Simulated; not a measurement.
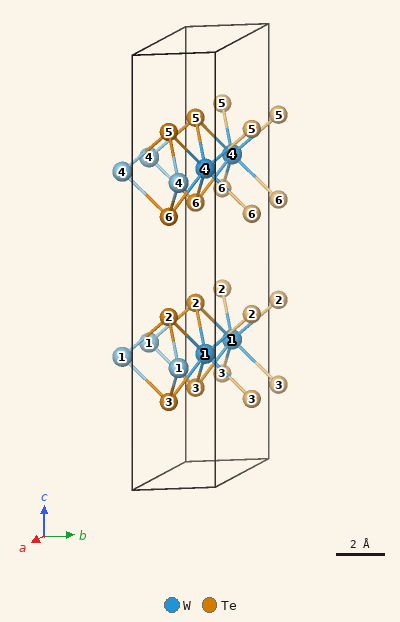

Figure 1. The structure as given in the input (ball-and-stick view of the 2 × 1 repeat of the cell, with the vacuum cut short, seen slightly off an axis; neighbours outside the cell are drawn fainter; atoms are numbered from 1 in the order of the input). An atom can appear more than once, as a periodic image. Near neighbours in the periodic cell (some may lie outside the picture): W has 6 Te at 2.72 Å; Te has 3 W at 2.72 Å.

# WTe2: single-point calculation

The run: single-point calculation of WTe2 (slab, 6 atoms in the cell). Method and program: DFT, HSE06, plane waves, PAW (unnamed code).

The run did not end well. The geometry comes from this level: r2scan-rvv10. Figures and captions count atoms from 1; the log counts them from 0 in places.

## Input
```yaml
crystal:
  lattice:
    - [3.5363344444, 0.0, 0.0]
    - [-1.7681672222, 3.0625554652, 0.0]
    - [0.0, 0.0, 45.8634115184]
  atoms:
    - { symbol: W, position: [0.3333333333, 0.6666666667, 0.2196246323] }
    - { symbol: Te, position: [0.6666666667, 0.3333333333, 0.258885407] }
    - { symbol: Te, position: [0.6666666667, 0.3333333333, 0.1804064994] }
    - { symbol: W, position: [0.3333333333, 0.6666666667, 0.3908838117] }
    - { symbol: Te, position: [0.6666666667, 0.3333333333, 0.4301019446] }
    - { symbol: Te, position: [0.6666666667, 0.3333333333, 0.3516230369] }
  periodic: [true, true, false]
kpoints:
  mp_grid: { grid: [6, 6, 1] }
  band_path:
    path: [[0.0, 0.0, 0.0], [0.5, 0.0, 0.0], [0.3333333333, 0.3333333333, 0.0]]
    npoints: 1
hamiltonian:
  xc: hse06
scf:
  occupations: { method: fixed }
  n_extra_bands: 5
output:
  forces: true
  stress: true
  eigenvalues: true
```

Launch command:
```bash
dft run input.yaml --threads 4 --pin off --max-ram 5529MiB --backend cpu --events-out ev --progress --plain --runs-dir out
```

## The program's output
```
Warning: output.stress: scf.convergence.dr2_threshold = 1e-7 eV (the SCF's general default) is looser than the 6e-10 eV advised for a printed stress (1e-10 eV for each atom of the cell: 6). What an SCF threshold leaves in a stress goes as its square root, and in the free energy as the threshold itself, and one threshold admits the most on a small cell: of the crystals measured, under no hybrid functional and no lock of the moments, on runs that ended without the residual-converged pass, on stresses that held no estimate of that error, the worst erred by over 100 MPa in a component at 1e-7 eV an atom and by under 5 at 1e-10. Set scf.convergence.dr2_threshold to 6e-10 eV or tighter. The threshold is an SCF's pass mark: one that does not reach it within its budget of iterations ends unconverged, or closes short of it on a stop that the run arms, and scf.convergence.dr2_threshold's page says what that costs each kind of run
Warning: output.stress: scf.exx.energy_threshold = 1e-6 eV is looser than the 6e-8 eV advised for a stress under a hybrid functional (1e-8 eV for each atom of the cell: 6). Every SCF of the exchange loop can meet its threshold on dr2 while the loop round them stops early: no threshold on dr2 bounds what that leaves in the stress. Set scf.exx.energy_threshold to 6e-8 eV or tighter. The threshold is the loop's pass mark: a loop that does not reach it within its budget of cycles ends unconverged, and scf.exx.energy_threshold's page has the law
scf.n_extra_bands = 5 over 46 filled bands (N_el = 92.0): the run solves 51 bands
Engine: dft, x86_64-unknown-linux-gnu
Pseudopotentials: kind: paw
Pseudopotential: W, paw, valence charge 14, recommended cutoff 420 eV (normal), W.paw
Pseudopotential: Te, paw, valence charge 16, recommended cutoff 420 eV (normal), Te.paw
Functional definition: HSE06
  parameter a = 0.25
  parameter omega = 0.11/bohr
  exchange = pbe_x - a*pbe_x_sr(omega) + a*exact_x_sr(omega)
  correlation = pbe_c
davidson cushion auto → on  (no smearing: the cushion is to keep the highest requested band from converging to the state above it; pin scf.eigensolver.cushion to override)
Crystal: 6 atoms, lattice volume = 496.711 Å³
Basis set: ecut = 420 eV, 9651 PW (Γ), exchange–correlation on 48×48×640 points (8 copies of the dense FFT grid, shifted against one another)
Bands: 51, of which v1, the nominal top of the filled ones, is band 46 counted from 1 (45 counted from 0)
Symmetry: 12 space group operations
Space group: P-6m2 (ITA 187), of the structure as read, at distance tolerance 7.9e-5 Å
k-points: 7 of 36 (time reversal used)
Non-local potential: W, projectors of the file, l = 0: 3, l = 1: 2, l = 2: 2, l = 3: 1
Non-local potential: Te, projectors of the file, l = 0: 2, l = 1: 2, l = 2: 2, l = 3: 2
PAW form: soft (Blöchl's): semilocal exchange-correlation on the pseudo side does not see the compensation charge
PAW frozen core: W, regenerated for the run's functional, and the local potential with it (the file was generated under x = pbe(κ = 0.804, μ = 0.2195149727645171), c = pbe(β = 0.06672455060314922))
PAW frozen core: Te, regenerated for the run's functional, and the local potential with it (the file was generated under x = pbe(κ = 0.804, μ = 0.2195149727645171), c = pbe(β = 0.06672455060314922))
PAW one-centre angular grid: W, 590 points (default); XC on 64 Gauss nodes
PAW one-centre angular grid: Te, 590 points (default); XC on 64 Gauss nodes
Initial density: superposition of atomic densities (neutral atoms: chi_scale 0, normalization atom), corrected by the library's trained network
Initial wavefunctions: pseudopotential atomic-orbital guess
Functional: x = pbe(κ = 0.804, μ = 0.2195149727645171), c = pbe(β = 0.06672455060314922), warm-up for x = pbe(κ = 0.804, μ = 0.2195149727645171) + 0.25 (exact − pbe) at short range (hse, ω = 0.20786987370883472 Å⁻¹), c = pbe(β = 0.06672455060314922); HSE06 as pw.x's `hse` composes it (authors' and Libxc's form: `xc: wpbeh`)
SCF iter   1: F=—  HF=-48689.820147 eV  |F-HF|=—  |Δ(HF+E_count)|=         —  Δρ=3.30e-3  dr2=1.01e-1  ethr=1.77e-3  ⟨swp⟩=6.7  Hψ=1535  notcnv=0
preconditioner: auto → none  [insulator: Δε(μ)=1.098 eV  Ē_g=6.689 eV  n_scr=48 (ndim 8)  ℏωp=10.0 eV  f_vac=0.670]
SCF iter   2: F=—  HF=-48689.934128 eV  |F-HF|=—  |Δ(HF+E_count)|=   1.14e-1  Δρ=4.72e-3  dr2=1.19e0  ethr=1.10e-4  ⟨swp⟩=5.3  Hψ=1095  notcnv=0  defer=1
SCF iter   3: F=—  HF=-48689.836807 eV  |F-HF|=—  |Δ(HF+E_count)|=   9.73e-2  Δρ=1.63e-3  dr2=1.59e-1  ethr=1.10e-4  ⟨swp⟩=4.1  Hψ=951  notcnv=0
SCF iter   4: F=—  HF=-48689.827433 eV  |F-HF|=—  |Δ(HF+E_count)|=   9.37e-3  Δρ=1.27e-3  dr2=2.49e-2  ethr=1.10e-4  ⟨swp⟩=3.1  Hψ=851  notcnv=0
iter 5 solved again at ethr=2.03e-6 eV; its pass at ethr=2.71e-5 eV (dr2=1.87e-3 eV) is discarded
SCF iter   5: F=—  HF=-48689.826492 eV  |F-HF|=—  |Δ(HF+E_count)|=   9.41e-4  Δρ=5.81e-4  dr2=1.67e-3  ethr=2.03e-6  ⟨swp⟩=3.9  Hψ=1643  notcnv=0
eigensolver tolerance schedule: the retry pair's looser diagonalisation over-reported the residual by 0.12 of it (diagonalisation noise at 0.13 of the residual, at the tolerance the schedule requests for it); recorded, not acted on — ethr = c·dr2/N_el stays at c = 1.0e-1
SCF iter   6: F=-48689.827478 eV  HF=-48689.827411 eV  |F-HF|=6.77e-5  |Δ(HF+E_count)|=   9.18e-4  Δρ=1.37e-4  dr2=3.60e-5  ethr=1.81e-6  ⟨swp⟩=3.4  Hψ=902  notcnv=0
SCF 1 stopped early in 6 iterations: F = -48689.827478 eV  dr2 = 3.60e-5
  greatest PAW one-centre occupation: 0.999 electrons in one spin orbital (limit 2), on the W atom at site 3 (counted from 0), in its partial waves of l = 0
Initial density: handed on by an earlier stage of this run
Initial wavefunctions: those handed on with the density
Functional: x = pbe(κ = 0.804, μ = 0.2195149727645171) + 0.25 (exact − pbe) at short range (hse, ω = 0.20786987370883472 Å⁻¹), c = pbe(β = 0.06672455060314922); HSE06 as pw.x's `hse` composes it (authors' and Libxc's form: `xc: wpbeh`)
Exchange kernel: α = 0.2500, screened, ω = 0.2079 Å⁻¹, Wigner–Seitz truncation, v(0) = 1046.1523 eV·Å³, q-mesh 6×6×1, nearest image of the exchange supercell L = 21.22 Å, pair-density grid 24×24×320, without the augmentation charges, whose exchange is taken in its separable form by FFT convolution over the k-point mesh (the finest that the files' search goes to), smooth part of the exact exchange by density-matrix convolution
Frozen-core exchange: fock
SCF iter   1: F=—  HF=-48709.531055 eV  |F-HF|=—  |Δ(HF+E_count)|=         —  Δρ=3.23e-3  dr2=9.89e-2  ethr=3.91e-7  ⟨swp⟩=8.7  Hψ=1979  notcnv=0
preconditioner: auto → none  [insulator: Δε(μ)=1.484 eV  Ē_g=7.768 eV  n_scr=48 (ndim 8)  ℏωp=10.0 eV  f_vac=0.669]
SCF iter   2: F=—  HF=-48709.510328 eV  |F-HF|=—  |Δ(HF+E_count)|=   2.07e-2  Δρ=9.82e-4  dr2=1.00e-2  ethr=3.91e-7  ⟨swp⟩=5.4  Hψ=1489  notcnv=0
SCF iter   3: F=—  HF=-48709.524728 eV  |F-HF|=—  |Δ(HF+E_count)|=   1.44e-2  Δρ=5.93e-4  dr2=2.04e-3  ethr=3.91e-7  ⟨swp⟩=5.0  Hψ=1438  notcnv=0
SCF iter   4: F=—  HF=-48709.524244 eV  |F-HF|=—  |Δ(HF+E_count)|=   4.84e-4  Δρ=1.26e-4  dr2=1.71e-4  ethr=3.91e-7  ⟨swp⟩=4.0  Hψ=1075  notcnv=0
SCF iter   5: F=—  HF=-48709.524933 eV  |F-HF|=—  |Δ(HF+E_count)|=   6.90e-4  Δρ=1.12e-4  dr2=2.84e-4  ethr=7.87e-8  ⟨swp⟩=4.1  Hψ=1053  notcnv=0
SCF iter   6: F=—  HF=-48709.524890 eV  |F-HF|=—  |Δ(HF+E_count)|=   4.35e-5  Δρ=3.05e-5  dr2=2.04e-5  ethr=7.87e-8  ⟨swp⟩=3.0  Hψ=888  notcnv=0
SCF iter   7: F=-48709.524886 eV  HF=-48709.524888 eV  |F-HF|=1.73e-6  |Δ(HF+E_count)|=   2.03e-6  Δρ=9.15e-6  dr2=4.71e-6  ethr=1.68e-8  ⟨swp⟩=3.0  Hψ=838  notcnv=0
SCF 2 stopped early in 7 iterations: F = -48709.524886 eV  dr2 = 4.71e-6
  Residual-converged pass: ⟨swp⟩=6.1  Hψ=1542  notcnv=0  max |occ|·‖R‖ = 6.1e-6 eV (tolerance 6.7e-6 eV)  dr2=4.50e-6  dr2_onsite=2.03e-8  max |Δocc| = 0.0e0
  greatest PAW one-centre occupation: 0.998 electrons in one spin orbital (limit 2), on the W atom at site 3 (counted from 0), in its partial waves of l = 0
hybrid outer 1: dexx = +1.962e-2 eV, tail = 2.27e-4 eV
Exchange kernel: α = 0.2500, screened, ω = 0.2079 Å⁻¹, Wigner–Seitz truncation, v(0) = 1046.1523 eV·Å³, q-mesh 6×6×1, nearest image of the exchange supercell L = 21.22 Å, pair-density grid 24×24×320, without the augmentation charges, whose exchange is taken in its separable form by FFT convolution over the k-point mesh (the finest that the files' search goes to), smooth part of the exact exchange by density-matrix convolution
Frozen-core exchange: fock
SCF iter   1: F=—  HF=-48709.525035 eV  |F-HF|=—  |Δ(HF+E_count)|=         —  Δρ=3.38e-5  dr2=1.17e-5  ethr=1.23e-6  ⟨swp⟩=2.1  Hψ=793  notcnv=0
preconditioner: auto → none  [insulator: Δε(μ)=1.478 eV  Ē_g=7.717 eV  n_scr=48 (ndim 8)  ℏωp=10.0 eV  f_vac=0.670]
SCF iter   2: F=—  HF=-48709.525034 eV  |F-HF|=—  |Δ(HF+E_count)|=   1.16e-6  Δρ=1.46e-5  dr2=2.16e-6  ethr=1.02e-8  ⟨swp⟩=4.0  Hψ=1083  notcnv=0
SCF iter   3: F=—  HF=-48709.525037 eV  |F-HF|=—  |Δ(HF+E_count)|=   3.22e-6  Δρ=8.22e-6  dr2=7.50e-7  ethr=1.84e-9  ⟨swp⟩=4.3  Hψ=920  notcnv=0  defer=2
SCF iter   4: F=—  HF=-48709.525037 eV  |F-HF|=—  |Δ(HF+E_count)|=   9.31e-8  Δρ=1.73e-6  dr2=5.53e-8  ethr=7.59e-10  ⟨swp⟩=3.0  Hψ=900  notcnv=0
SCF iter   5: F=—  HF=-48709.525037 eV  |F-HF|=—  |Δ(HF+E_count)|=   2.76e-7  Δρ=1.71e-6  dr2=5.26e-8  ethr=2.72e-11  ⟨swp⟩=5.3  Hψ=1064  notcnv=0  defer=3
SCF iter   6: F=—  HF=-48709.525037 eV  |F-HF|=—  |Δ(HF+E_count)|=   2.82e-9  Δρ=3.05e-7  dr2=5.19e-9  ethr=2.72e-11  ⟨swp⟩=3.3  Hψ=867  notcnv=0
SCF iter   7: F=—  HF=-48709.525037 eV  |F-HF|=—  |Δ(HF+E_count)|=   2.63e-8  Δρ=4.36e-7  dr2=3.21e-9  ethr=2.85e-12 (applied; sched 1.33e-12)  ⟨swp⟩=5.7  Hψ=1032  notcnv=0  defer=3
SCF iter   8: F=—  HF=-48709.525037 eV  |F-HF|=—  |Δ(HF+E_count)|=   3.93e-9  Δρ=4.35e-7  dr2=1.27e-8  ethr=2.67e-12 (applied; sched 1.33e-12)  ⟨swp⟩=5.7  Hψ=974  notcnv=0  defer=3
SCF iter   9: F=—  HF=-48709.525037 eV  |F-HF|=—  |Δ(HF+E_count)|=   4.96e-9  Δρ=7.82e-7  dr2=7.22e-8  ethr=3.07e-12 (applied; sched 1.33e-12)  ⟨swp⟩=5.4  Hψ=1137  notcnv=0  defer=2  recentre
SCF iter  10: F=-48709.525037 eV  HF=-48709.525037 eV  |F-HF|=1.75e-10  |Δ(HF+E_count)|=   5.86e-9  Δρ=6.93e-8  dr2=2.07e-11  ethr=2.81e-12 (applied; sched 1.33e-12)  ⟨swp⟩=4.9  Hψ=1036  notcnv=0
SCF 3 converged in 10 iterations: F = -48709.525037 eV  dr2 = 2.07e-11
  Residual-converged pass: ⟨swp⟩=3.9  Hψ=915  notcnv=0  max |occ|·‖R‖ = 7.7e-7 eV (tolerance 7.7e-7 eV)  dr2=2.17e-11  dr2_onsite=1.05e-12  max |Δocc| = 0.0e0
```

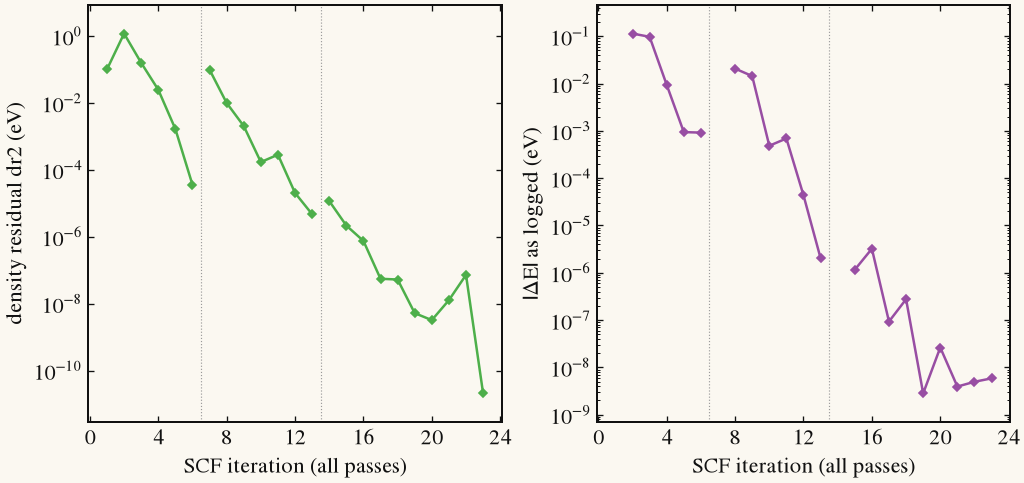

Figure 2. Convergence of the self-consistent field: density residual dr2 and size of the energy change against the SCF iteration. The run starts with a semilocal functional; after that each stretch between dotted lines is one SCF of the hybrid functional between two exact rebuilds of the exchange operator by the outer loop. Early passes are stopped at a loose threshold. The passes take 6, 7 and 10 iterations.

```
hybrid outer 2: dexx = +5.371e-6 eV, tail = 3.87e-8 eV, Δε = 3.13e-3 eV (about 8.08e-5 eV left of the loop's levels), ΔF = 3.00e-3 eV/Å (tail 6.59e-4)
NSCF: frozen V_eff on 3 k-points
```

## What the run reported

- outcome: stopped at the time limit
- hardware: 4 threads of Intel Xeon @ 2.50GHz (Skylake/Cascade Lake), 32 GiB of memory available, shared host
- wall time: 9.6 min (CPU time 35 min)
- peak memory: 4.1 GiB

## Diagnosis

The run was cut off by its time limit, so the output is incomplete. The program warns: the exchange loop's threshold is looser than advised for the stress; the SCF threshold is looser than advised for the printed stress.
